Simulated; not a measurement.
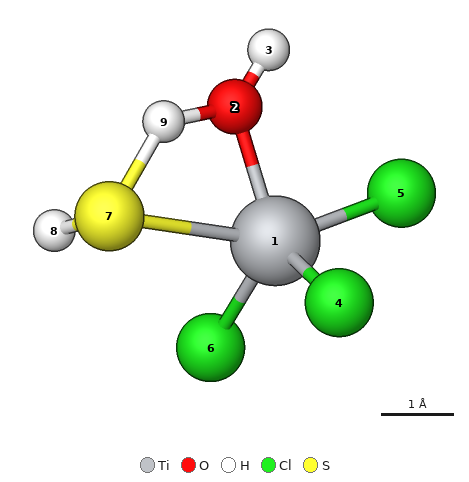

Fig. 1: The input geometry (ball-and-stick view, seen at a tilt; atoms are numbered from 1 in the order of the input). Sticks mark near contacts. Bond lengths as drawn: Cl–Ti 2.18 to 2.22 Å, H–O 0.97 to 1.20 Å, H–S 1.35 to 1.64 Å, O–Ti 1.96 Å and S–Ti 2.67 Å.

## Molecular dynamics, with input and output: TiH₃SCl₃O (part 1 of 5)

TiH₃SCl₃O, computed with RKS B3LYP/def2-SVP.

It belongs to a series of runs on one base structure; here: dynamics from the highest image of the converged band. Figures and captions count atoms from 1; the log counts them from 0 in places.

The program's output:
```
Engine: dft, aarch64-unknown-linux-gnu
Functional definition: B3LYP
  parameter a0 = 0.2
  parameter ax = 0.72
  parameter ac = 0.81
  exchange = (1 - a0 - ax)*slater_x + ax*b88_x + a0*exact_x
  correlation = (1 - ac)*vwn_rpa_c + ac*lyp_c
1399 factors; integrals over basis functions are off by at most 2.2e-4 eV
mean field evaluation 1: about -73596.7334 eV, gradient 5.6e1 eV
mean field evaluation 2: about -73280.0887 eV, gradient 3.9e2 eV
mean field evaluation 4: about -73601.1639 eV, gradient 2.9e1 eV
mean field evaluation 8: about -73603.1665 eV, gradient 1.5e-1 eV
mean field evaluation 16: about -73603.2049 eV, gradient 2.4e-4 eV
mean field -73603.20494420 eV, -2704.8678916553 hartree, gradient 8.1e-5 eV, S^2 0.000000; 0 other end points of the search recorded, 0 dependent functions left out
the calculation of the forces begins
reference -73603.20531588 eV, -2704.8679053140 hartree; 50, 50 occupied and 82, 82 virtual orbitals, 1399 factors
md step     0: t =     0.00 fs  T =   300.0 K  F+E_penalty+E_count = -73603.20494420 eV  E_kin = 0.271446 eV  conserved = -73602.93349820 eV  (32 SCF iters)
these checks for a lower state are left out or cut short: starts, cluster_reference, orbital_swaps, neighbouring_geometries, increment
1399 factors; integrals over basis functions are off by at most 2.2e-4 eV
mean field -73603.19988490 eV, -2704.8677057295 hartree, gradient 2.3e-5 eV, S^2 0.000000; 0 other end points of the search recorded, 0 dependent functions left out
the calculation of the forces begins
reference -73603.20025650 eV, -2704.8677193854 hartree; 50, 50 occupied and 82, 82 virtual orbitals, 1399 factors
md step     1: t =     0.50 fs  T =   294.7 K  F+E_penalty+E_count = -73603.19988490 eV  E_kin = 0.266631 eV  conserved = -73602.93325430 eV  (36 SCF iters)
[... from here on the SCF iterations and repeated set-up lines of each step are left out, up to the last step ...]
md step     2: t =     1.00 fs  T =   280.6 K  F+E_penalty+E_count = -73603.18676484 eV  E_kin = 0.253918 eV  conserved = -73602.93284729 eV  (35 SCF iters)
md step     3: t =     1.50 fs  T =   264.4 K  F+E_penalty+E_count = -73603.17173312 eV  E_kin = 0.239272 eV  conserved = -73602.93246090 eV  (37 SCF iters)
md step     4: t =     2.00 fs  T =   252.7 K  F+E_penalty+E_count = -73603.16082133 eV  E_kin = 0.228605 eV  conserved = -73602.93221610 eV  (37 SCF iters)
md step     5: t =     2.50 fs  T =   249.5 K  F+E_penalty+E_count = -73603.15794653 eV  E_kin = 0.225778 eV  conserved = -73602.93216894 eV  (37 SCF iters)
md step     6: t =     3.00 fs  T =   256.0 K  F+E_penalty+E_count = -73603.16392708 eV  E_kin = 0.231599 eV  conserved = -73602.93232814 eV  (37 SCF iters)
md step     7: t =     3.50 fs  T =   269.3 K  F+E_penalty+E_count = -73603.17632001 eV  E_kin = 0.243660 eV  conserved = -73602.93265988 eV  (37 SCF iters)
md step     8: t =     4.00 fs  T =   284.0 K  F+E_penalty+E_count = -73603.19002152 eV  E_kin = 0.256947 eV  conserved = -73602.93307468 eV  (37 SCF iters)
md step     9: t =     4.50 fs  T =   293.3 K  F+E_penalty+E_count = -73603.19878246 eV  E_kin = 0.265367 eV  conserved = -73602.93341559 eV  (37 SCF iters)
md step    10: t =     5.00 fs  T =   292.0 K  F+E_penalty+E_count = -73603.19773100 eV  E_kin = 0.264245 eV  conserved = -73602.93348642 eV  (37 SCF iters)
md step    11: t =     5.50 fs  T =   279.8 K  F+E_penalty+E_count = -73603.18634256 eV  E_kin = 0.253181 eV  conserved = -73602.93316205 eV  (37 SCF iters)
md step    12: t =     6.00 fs  T =   262.5 K  F+E_penalty+E_count = -73603.17010765 eV  E_kin = 0.237556 eV  conserved = -73602.93255196 eV  (37 SCF iters)
md step    13: t =     6.50 fs  T =   250.4 K  F+E_penalty+E_count = -73603.15860254 eV  E_kin = 0.226568 eV  conserved = -73602.93203456 eV  (37 SCF iters)
md step    14: t =     7.00 fs  T =   251.7 K  F+E_penalty+E_count = -73603.15974017 eV  E_kin = 0.227743 eV  conserved = -73602.93199696 eV  (37 SCF iters)
md step    15: t =     7.50 fs  T =   267.1 K  F+E_penalty+E_count = -73603.17411086 eV  E_kin = 0.241641 eV  conserved = -73602.93247035 eV  (37 SCF iters)
md step    16: t =     8.00 fs  T =   288.9 K  F+E_penalty+E_count = -73603.19453328 eV  E_kin = 0.261432 eV  conserved = -73602.93310126 eV  (37 SCF iters)
md step    17: t =     8.50 fs  T =   306.9 K  F+E_penalty+E_count = -73603.21120583 eV  E_kin = 0.277709 eV  conserved = -73602.93349649 eV  (32 SCF iters)
md step    18: t =     9.00 fs  T =   314.0 K  F+E_penalty+E_count = -73603.21764137 eV  E_kin = 0.284129 eV  conserved = -73602.93351251 eV  (37 SCF iters)
md step    19: t =     9.50 fs  T =   309.3 K  F+E_penalty+E_count = -73603.21310454 eV  E_kin = 0.279857 eV  conserved = -73602.93324714 eV  (37 SCF iters)
md step    20: t =    10.00 fs  T =   296.7 K  F+E_penalty+E_count = -73603.20137174 eV  E_kin = 0.268490 eV  conserved = -73602.93288203 eV  (37 SCF iters)
md step    21: t =    10.50 fs  T =   282.3 K  F+E_penalty+E_count = -73603.18801090 eV  E_kin = 0.255445 eV  conserved = -73602.93256542 eV  (37 SCF iters)
md step    22: t =    11.00 fs  T =   271.5 K  F+E_penalty+E_count = -73603.17800412 eV  E_kin = 0.245623 eV  conserved = -73602.93238157 eV  (37 SCF iters)
md step    23: t =    11.50 fs  T =   267.4 K  F+E_penalty+E_count = -73603.17430792 eV  E_kin = 0.241943 eV  conserved = -73602.93236486 eV  (37 SCF iters)
md step    24: t =    12.00 fs  T =   270.5 K  F+E_penalty+E_count = -73603.17722907 eV  E_kin = 0.244713 eV  conserved = -73602.93251625 eV  (37 SCF iters)
md step    25: t =    12.50 fs  T =   278.1 K  F+E_penalty+E_count = -73603.18441522 eV  E_kin = 0.251614 eV  conserved = -73602.93280081 eV  (37 SCF iters)
md step    26: t =    13.00 fs  T =   285.5 K  F+E_penalty+E_count = -73603.19148600 eV  E_kin = 0.258354 eV  conserved = -73602.93313167 eV  (37 SCF iters)
md step    27: t =    13.50 fs  T =   287.5 K  F+E_penalty+E_count = -73603.19350469 eV  E_kin = 0.260144 eV  conserved = -73602.93336115 eV  (37 SCF iters)
md step    28: t =    14.00 fs  T =   280.7 K  F+E_penalty+E_count = -73603.18731622 eV  E_kin = 0.253992 eV  conserved = -73602.93332408 eV  (37 SCF iters)
md step    29: t =    14.50 fs  T =   266.4 K  F+E_penalty+E_count = -73603.17399320 eV  E_kin = 0.241037 eV  conserved = -73602.93295659 eV  (37 SCF iters)
md step    30: t =    15.00 fs  T =   251.0 K  F+E_penalty+E_count = -73603.15956524 eV  E_kin = 0.227134 eV  conserved = -73602.93243082 eV  (37 SCF iters)
md step    31: t =    15.50 fs  T =   243.3 K  F+E_penalty+E_count = -73603.15221899 eV  E_kin = 0.220102 eV  conserved = -73602.93211691 eV  (37 SCF iters)
md step    32: t =    16.00 fs  T =   248.1 K  F+E_penalty+E_count = -73603.15677030 eV  E_kin = 0.224485 eV  conserved = -73602.93228517 eV  (37 SCF iters)
md step    33: t =    16.50 fs  T =   263.0 K  F+E_penalty+E_count = -73603.17075970 eV  E_kin = 0.237937 eV  conserved = -73602.93282270 eV  (37 SCF iters)
md step    34: t =    17.00 fs  T =   279.4 K  F+E_penalty+E_count = -73603.18611969 eV  E_kin = 0.252794 eV  conserved = -73602.93332528 eV  (37 SCF iters)
md step    35: t =    17.50 fs  T =   289.1 K  F+E_penalty+E_count = -73603.19508790 eV  E_kin = 0.261619 eV  conserved = -73602.93346887 eV  (33 SCF iters)
md step    36: t =    18.00 fs  T =   289.4 K  F+E_penalty+E_count = -73603.19512123 eV  E_kin = 0.261887 eV  conserved = -73602.93323444 eV  (37 SCF iters)
md step    37: t =    18.50 fs  T =   283.6 K  F+E_penalty+E_count = -73603.18940914 eV  E_kin = 0.256576 eV  conserved = -73602.93283325 eV  (37 SCF iters)
md step    38: t =    19.00 fs  T =   277.8 K  F+E_penalty+E_count = -73603.18386142 eV  E_kin = 0.251359 eV  conserved = -73602.93250246 eV  (37 SCF iters)
md step    39: t =    19.50 fs  T =   277.6 K  F+E_penalty+E_count = -73603.18352164 eV  E_kin = 0.251156 eV  conserved = -73602.93236580 eV  (37 SCF iters)
md step    40: t =    20.00 fs  T =   285.3 K  F+E_penalty+E_count = -73603.19054934 eV  E_kin = 0.258126 eV  conserved = -73602.93242304 eV  (37 SCF iters)
md step    41: t =    20.50 fs  T =   300.0 K  F+E_penalty+E_count = -73603.20405453 eV  E_kin = 0.271437 eV  conserved = -73602.93261755 eV  (36 SCF iters)
md step    42: t =    21.00 fs  T =   318.3 K  F+E_penalty+E_count = -73603.22089460 eV  E_kin = 0.288002 eV  conserved = -73602.93289308 eV  (37 SCF iters)
md step    43: t =    21.50 fs  T =   335.3 K  F+E_penalty+E_count = -73603.23660948 eV  E_kin = 0.303413 eV  conserved = -73602.93319647 eV  (37 SCF iters)
md step    44: t =    22.00 fs  T =   345.9 K  F+E_penalty+E_count = -73603.24640013 eV  E_kin = 0.312956 eV  conserved = -73602.93344405 eV  (36 SCF iters)
md step    45: t =    22.50 fs  T =   346.0 K  F+E_penalty+E_count = -73603.24655938 eV  E_kin = 0.313053 eV  conserved = -73602.93350652 eV  (36 SCF iters)
md step    46: t =    23.00 fs  T =   335.1 K  F+E_penalty+E_count = -73603.23647531 eV  E_kin = 0.303210 eV  conserved = -73602.93326549 eV  (37 SCF iters)
md step    47: t =    23.50 fs  T =   317.8 K  F+E_penalty+E_count = -73603.22026420 eV  E_kin = 0.287516 eV  conserved = -73602.93274796 eV  (38 SCF iters)
md step    48: t =    24.00 fs  T =   302.7 K  F+E_penalty+E_count = -73603.20609118 eV  E_kin = 0.273872 eV  conserved = -73602.93221888 eV  (37 SCF iters)
md step    49: t =    24.50 fs  T =   298.4 K  F+E_penalty+E_count = -73603.20203041 eV  E_kin = 0.269977 eV  conserved = -73602.93205291 eV  (30 SCF iters)
md step    50: t =    25.00 fs  T =   307.4 K  F+E_penalty+E_count = -73603.21053213 eV  E_kin = 0.278122 eV  conserved = -73602.93241026 eV  (37 SCF iters)
md step    51: t =    25.50 fs  T =   323.9 K  F+E_penalty+E_count = -73603.22613380 eV  E_kin = 0.293070 eV  conserved = -73602.93306351 eV  (37 SCF iters)
md step    52: t =    26.00 fs  T =   337.3 K  F+E_penalty+E_count = -73603.23881096 eV  E_kin = 0.305212 eV  conserved = -73602.93359851 eV  (37 SCF iters)
md step    53: t =    26.50 fs  T =   338.7 K  F+E_penalty+E_count = -73603.24017059 eV  E_kin = 0.306434 eV  conserved = -73602.93373668 eV  (37 SCF iters)
md step    54: t =    27.00 fs  T =   325.3 K  F+E_penalty+E_count = -73603.22781400 eV  E_kin = 0.294355 eV  conserved = -73602.93345885 eV  (34 SCF iters)
md step    55: t =    27.50 fs  T =   301.6 K  F+E_penalty+E_count = -73603.20584053 eV  E_kin = 0.272914 eV  conserved = -73602.93292620 eV  (37 SCF iters)
md step    56: t =    28.00 fs  T =   276.4 K  F+E_penalty+E_count = -73603.18244534 eV  E_kin = 0.250080 eV  conserved = -73602.93236558 eV  (37 SCF iters)
md step    57: t =    28.50 fs  T =   259.0 K  F+E_penalty+E_count = -73603.16635296 eV  E_kin = 0.234362 eV  conserved = -73602.93199073 eV  (30 SCF iters)
md step    58: t =    29.00 fs  T =   255.8 K  F+E_penalty+E_count = -73603.16341677 eV  E_kin = 0.231475 eV  conserved = -73602.93194221 eV  (30 SCF iters)
md step    59: t =    29.50 fs  T =   267.6 K  F+E_penalty+E_count = -73603.17438562 eV  E_kin = 0.242144 eV  conserved = -73602.93224197 eV  (30 SCF iters)
md step    60: t =    30.00 fs  T =   289.3 K  F+E_penalty+E_count = -73603.19457415 eV  E_kin = 0.261794 eV  conserved = -73602.93277965 eV  (37 SCF iters)
md step    61: t =    30.50 fs  T =   312.0 K  F+E_penalty+E_count = -73603.21562192 eV  E_kin = 0.282276 eV  conserved = -73602.93334609 eV  (37 SCF iters)
md step    62: t =    31.00 fs  T =   326.2 K  F+E_penalty+E_count = -73603.22881292 eV  E_kin = 0.295117 eV  conserved = -73602.93369629 eV  (36 SCF iters)
md step    63: t =    31.50 fs  T =   326.4 K  F+E_penalty+E_count = -73603.22892898 eV  E_kin = 0.295295 eV  conserved = -73602.93363385 eV  (36 SCF iters)
md step    64: t =    32.00 fs  T =   313.9 K  F+E_penalty+E_count = -73603.21720111 eV  E_kin = 0.284065 eV  conserved = -73602.93313593 eV  (37 SCF iters)
md step    65: t =    32.50 fs  T =   297.3 K  F+E_penalty+E_count = -73603.20146670 eV  E_kin = 0.269017 eV  conserved = -73602.93244960 eV  (37 SCF iters)
md step    66: t =    33.00 fs  T =   287.6 K  F+E_penalty+E_count = -73603.19225438 eV  E_kin = 0.260249 eV  conserved = -73602.93200517 eV  (37 SCF iters)
md step    67: t =    33.50 fs  T =   292.0 K  F+E_penalty+E_count = -73603.19633576 eV  E_kin = 0.264241 eV  conserved = -73602.93209514 eV  (37 SCF iters)
md step    68: t =    34.00 fs  T =   309.2 K  F+E_penalty+E_count = -73603.21241942 eV  E_kin = 0.279800 eV  conserved = -73602.93261989 eV  (37 SCF iters)
md step    69: t =    34.50 fs  T =   330.8 K  F+E_penalty+E_count = -73603.23255283 eV  E_kin = 0.299345 eV  conserved = -73602.93320821 eV  (37 SCF iters)
md step    70: t =    35.00 fs  T =   347.1 K  F+E_penalty+E_count = -73603.24757733 eV  E_kin = 0.314027 eV  conserved = -73602.93355037 eV  (36 SCF iters)
md step    71: t =    35.50 fs  T =   351.8 K  F+E_penalty+E_count = -73603.25190331 eV  E_kin = 0.318334 eV  conserved = -73602.93356978 eV  (37 SCF iters)
md step    72: t =    36.00 fs  T =   344.4 K  F+E_penalty+E_count = -73603.24495359 eV  E_kin = 0.311602 eV  conserved = -73602.93335180 eV  (37 SCF iters)
md step    73: t =    36.50 fs  T =   328.3 K  F+E_penalty+E_count = -73603.23006097 eV  E_kin = 0.297050 eV  conserved = -73602.93301117 eV  (37 SCF iters)
md step    74: t =    37.00 fs  T =   309.5 K  F+E_penalty+E_count = -73603.21267519 eV  E_kin = 0.280032 eV  conserved = -73602.93264283 eV  (34 SCF iters)
md step    75: t =    37.50 fs  T =   294.4 K  F+E_penalty+E_count = -73603.19873249 eV  E_kin = 0.266390 eV  conserved = -73602.93234292 eV  (37 SCF iters)
md step    76: t =    38.00 fs  T =   288.2 K  F+E_penalty+E_count = -73603.19299333 eV  E_kin = 0.260762 eV  conserved = -73602.93223170 eV  (37 SCF iters)
md step    77: t =    38.50 fs  T =   292.6 K  F+E_penalty+E_count = -73603.19714821 eV  E_kin = 0.264741 eV  conserved = -73602.93240733 eV  (37 SCF iters)
md step    78: t =    39.00 fs  T =   304.6 K  F+E_penalty+E_count = -73603.20841983 eV  E_kin = 0.275572 eV  conserved = -73602.93284781 eV  (37 SCF iters)
md step    79: t =    39.50 fs  T =   316.9 K  F+E_penalty+E_count = -73603.22006238 eV  E_kin = 0.286707 eV  conserved = -73602.93335488 eV  (37 SCF iters)
md step    80: t =    40.00 fs  T =   321.5 K  F+E_penalty+E_count = -73603.22448166 eV  E_kin = 0.290856 eV  conserved = -73602.93362610 eV  (36 SCF iters)
md step    81: t =    40.50 fs  T =   314.3 K  F+E_penalty+E_count = -73603.21782828 eV  E_kin = 0.284392 eV  conserved = -73602.93343662 eV  (36 SCF iters)
md step    82: t =    41.00 fs  T =   298.9 K  F+E_penalty+E_count = -73603.20325401 eV  E_kin = 0.270415 eV  conserved = -73602.93283931 eV  (36 SCF iters)
md step    83: t =    41.50 fs  T =   284.9 K  F+E_penalty+E_count = -73603.18994298 eV  E_kin = 0.257741 eV  conserved = -73602.93220209 eV  (37 SCF iters)
md step    84: t =    42.00 fs  T =   282.5 K  F+E_penalty+E_count = -73603.18753962 eV  E_kin = 0.255577 eV  conserved = -73602.93196294 eV  (37 SCF iters)
md step    85: t =    42.50 fs  T =   295.5 K  F+E_penalty+E_count = -73603.19967986 eV  E_kin = 0.267419 eV  conserved = -73602.93226078 eV  (37 SCF iters)
md step    86: t =    43.00 fs  T =   319.5 K  F+E_penalty+E_count = -73603.22190730 eV  E_kin = 0.289069 eV  conserved = -73602.93283789 eV  (37 SCF iters)
md step    87: t =    43.50 fs  T =   344.9 K  F+E_penalty+E_count = -73603.24536871 eV  E_kin = 0.312052 eV  conserved = -73602.93331678 eV  (37 SCF iters)
md step    88: t =    44.00 fs  T =   363.5 K  F+E_penalty+E_count = -73603.26244076 eV  E_kin = 0.328942 eV  conserved = -73602.93349925 eV  (37 SCF iters)
md step    89: t =    44.50 fs  T =   371.9 K  F+E_penalty+E_count = -73603.26993061 eV  E_kin = 0.336520 eV  conserved = -73602.93341088 eV  (36 SCF iters)
md step    90: t =    45.00 fs  T =   371.1 K  F+E_penalty+E_count = -73603.26895514 eV  E_kin = 0.335784 eV  conserved = -73602.93317137 eV  (37 SCF iters)
md step    91: t =    45.50 fs  T =   365.1 K  F+E_penalty+E_count = -73603.26321853 eV  E_kin = 0.330335 eV  conserved = -73602.93288358 eV  (37 SCF iters)
md step    92: t =    46.00 fs  T =   358.9 K  F+E_penalty+E_count = -73603.25736054 eV  E_kin = 0.324749 eV  conserved = -73602.93261116 eV  (37 SCF iters)
md step    93: t =    46.50 fs  T =   357.4 K  F+E_penalty+E_count = -73603.25579459 eV  E_kin = 0.323377 eV  conserved = -73602.93241791 eV  (34 SCF iters)
md step    94: t =    47.00 fs  T =   363.8 K  F+E_penalty+E_count = -73603.26156687 eV  E_kin = 0.329171 eV  conserved = -73602.93239578 eV  (37 SCF iters)
md step    95: t =    47.50 fs  T =   378.3 K  F+E_penalty+E_count = -73603.27490962 eV  E_kin = 0.342282 eV  conserved = -73602.93262760 eV  (37 SCF iters)
md step    96: t =    48.00 fs  T =   396.8 K  F+E_penalty+E_count = -73603.29209803 eV  E_kin = 0.359009 eV  conserved = -73602.93308890 eV  (37 SCF iters)
md step    97: t =    48.50 fs  T =   411.6 K  F+E_penalty+E_count = -73603.30602088 eV  E_kin = 0.372444 eV  conserved = -73602.93357734 eV  (37 SCF iters)
md step    98: t =    49.00 fs  T =   415.1 K  F+E_penalty+E_count = -73603.30937960 eV  E_kin = 0.375604 eV  conserved = -73602.93377606 eV  (36 SCF iters)
md step    99: t =    49.50 fs  T =   404.5 K  F+E_penalty+E_count = -73603.29943266 eV  E_kin = 0.365962 eV  conserved = -73602.93347062 eV  (36 SCF iters)
md step   100: t =    50.00 fs  T =   384.9 K  F+E_penalty+E_count = -73603.28102569 eV  E_kin = 0.348243 eV  conserved = -73602.93278311 eV  (36 SCF iters)
md step   101: t =    50.50 fs  T =   367.4 K  F+E_penalty+E_count = -73603.26457931 eV  E_kin = 0.332408 eV  conserved = -73602.93217122 eV  (37 SCF iters)
md step   102: t =    51.00 fs  T =   361.6 K  F+E_penalty+E_count = -73603.25928773 eV  E_kin = 0.327220 eV  conserved = -73602.93206727 eV  (37 SCF iters)
md step   103: t =    51.50 fs  T =   369.5 K  F+E_penalty+E_count = -73603.26679586 eV  E_kin = 0.334316 eV  conserved = -73602.93248014 eV  (37 SCF iters)
md step   104: t =    52.00 fs  T =   384.5 K  F+E_penalty+E_count = -73603.28095789 eV  E_kin = 0.347926 eV  conserved = -73602.93303195 eV  (37 SCF iters)
md step   105: t =    52.50 fs  T =   397.8 K  F+E_penalty+E_count = -73603.29325666 eV  E_kin = 0.359907 eV  conserved = -73602.93334982 eV  (36 SCF iters)
md step   106: t =    53.00 fs  T =   403.5 K  F+E_penalty+E_count = -73603.29842678 eV  E_kin = 0.365100 eV  conserved = -73602.93332682 eV  (36 SCF iters)
md step   107: t =    53.50 fs  T =   401.5 K  F+E_penalty+E_count = -73603.29634820 eV  E_kin = 0.363273 eV  conserved = -73602.93307518 eV  (36 SCF iters)
md step   108: t =    54.00 fs  T =   395.5 K  F+E_penalty+E_count = -73603.29061120 eV  E_kin = 0.357855 eV  conserved = -73602.93275591 eV  (36 SCF iters)
md step   109: t =    54.50 fs  T =   390.8 K  F+E_penalty+E_count = -73603.28610036 eV  E_kin = 0.353618 eV  conserved = -73602.93248219 eV  (37 SCF iters)
md step   110: t =    55.00 fs  T =   392.1 K  F+E_penalty+E_count = -73603.28713425 eV  E_kin = 0.354818 eV  conserved = -73602.93231596 eV  (36 SCF iters)
```

Timing: the B3LYP/def2-SVP dynamics run behind this (9 atoms in its input) took 9.9 min (wall time) on 4 threads of Arm Neoverse V2, with a peak memory of 0.4 GiB. Launch command: `dft run input.yaml --threads 4 --pin off --max-ram 5120MiB --backend cpu --events-out ev --progress --plain --runs-dir out`. The host was shared, and the program was a development build.
